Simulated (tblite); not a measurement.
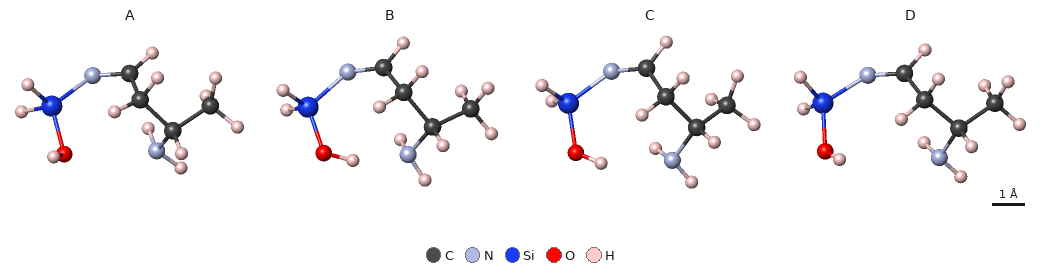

4 geometries from one relaxation of C4H12N2OSi, in shuffled order. A ball-and-stick model, seen face on.

Computed with GFN2-xTB geometry optimisation, gas phase in tblite 0.8.0. 

**Order the frames from highest to lowest energy.**

A, D, C, B. They are steps 0, 70, 104, 158, at +130.4 kJ/mol, +18.0 kJ/mol, +11.1 kJ/mol relative to the last. After 158 geometry steps the energy has fallen by 130.4 kJ/mol. An H atom moves most after the best rigid fit: 1.77 Å. By element the largest moves are H 1.77 Å, N 0.50 Å, C 0.34 Å, O 0.16 Å, Si 0.14 Å. Some distances before and after: O–Si 1.683 → 1.625 Å, H–N 1.070 → 1.014 Å, C–H 1.139 → 1.091 Å, H–O 1.009 → 0.973 Å. Bond angles that change, for instance: Si–O–H 107.8° → 118.2°, H–Si–H 104.6° → 114.9°, C–C–N 117.9° → 127.5°. Among other motions, groups turn about O–Si by about 140°, C–C by about 25°. Cost: 1 s on 1 thread of Arm Neoverse V2 (shared host).
